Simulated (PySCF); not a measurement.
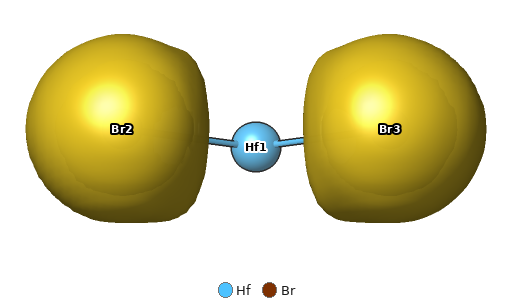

Figure 1: Br₂Hf (charge +2). Isosurface of the ELF at 0.75 (yellow), seen from one side. Only the valence region is drawn (cores and ρ < 0.01 e/Å³ removed).

Core potentials replace the inner electrons of Hf.

Method: RKS PBE0, Hf def2-SVP with ECP60, Br def2-SVP; non-relativistic Hamiltonian with scalar-relativistic core potentials where named; density fitting (PySCF).

```yaml
atoms:
  - { symbol: Hf, position_ang: [0.0000, 0.0000, -0.7679] }
  - { symbol: Br, position_ang: [1.8380, 0.0000, 0.6907] }
  - { symbol: Br, position_ang: [-1.8380, 0.0000, 0.6907] }
```

Where are the electrons localised?

The surface consists of two regions wrapped around Br (the valence shell of each).

Values along some short contacts:
Hf–Br (2.35 Å): the ELF peaks at about 0.70 in the valence shell of Br, 1.0 Å from its nucleus, and is about 0.45 at the midpoint.

The PySCF run behind this (3 atoms in its input) took 19 s on 2 threads of Arm Neoverse N1. The host was shared, so the time is rough.
